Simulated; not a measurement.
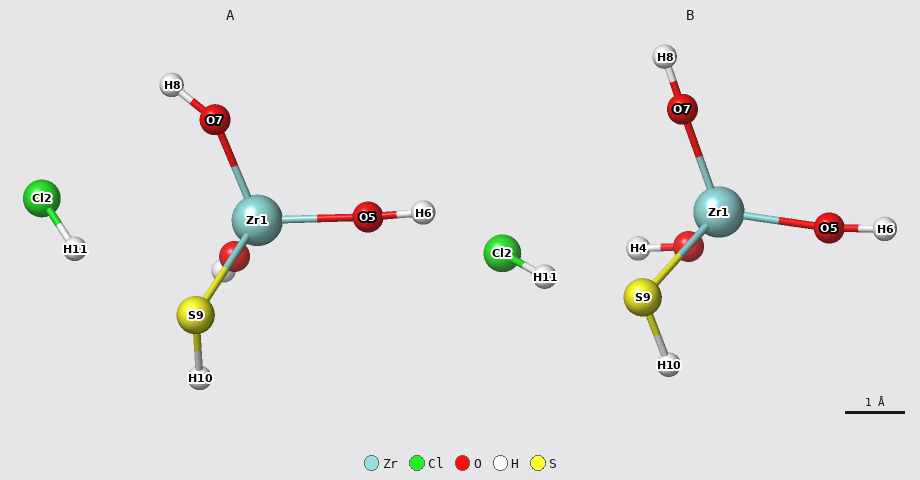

Two geometries of ZrH$_{5}$SO$_{3}$Cl, drawn at one scale. One is the start of a relaxation, the other its converged end. The picture is a ball-and-stick view, seen at a tilt.

All numbers below come from RKS B3LYP-D4/def2-SVP. (no spin polarisation; force threshold 0.03 eV/Å; at most 50 steps)

> Which geometry has the lower energy?

Structure B is the relaxed one. The run was meant to prepare an end point of a later path (reaction) calculation, from a guessed geometry; whether the relaxed structure still is that end point isn't judged here. Over 39 accepted moves (45 points after the start) the energy falls by 1.85 kcal/mol. The largest force component goes from 0.82 to 0.018 eV/Å. The line search rejected the trial steps at points 4, 20, 23, 31, 34, 38 of the run, counted from 0. The forces were under the threshold at step 21 (counted from 0), but the run went on from there. The Cl atom moves most after the best rigid fit: 1.13 Å. Largest moves by element: Cl 1.13 Å, H 1.02 Å, S 0.38 Å, O 0.22 Å, Zr 0.15 Å. Among the contacts that change: H–Zr 3.223 → 3.188 Å, Cl–H 1.339 → 1.324 Å, S–Zr 2.546 → 2.533 Å, O–Zr 1.922 → 1.934 Å. Bond angles that change, for instance: Zr–O–H 175.6° → 131.5°, Zr–O–H 143.8° → 173.0°, O–Zr–O 108.0° → 115.4°. Among other motions, groups turn about S–Zr by about 25°.

Limits of the set-up: the start holds two separate molecules, 2.6 Å apart at their closest, whose relative position is a soft coordinate.

Cost: the B3LYP-D4/def2-SVP relaxation behind this (11 atoms in its input) took 1.9 min on 4 threads of Arm Neoverse V2, with a peak memory of 0.37 GiB. Command: `dft run input.yaml --threads 4 --pin off --max-ram 5120MiB --backend cpu --events-out ev --progress --plain --runs-dir out`. The host was shared with other jobs. The program was a development build.
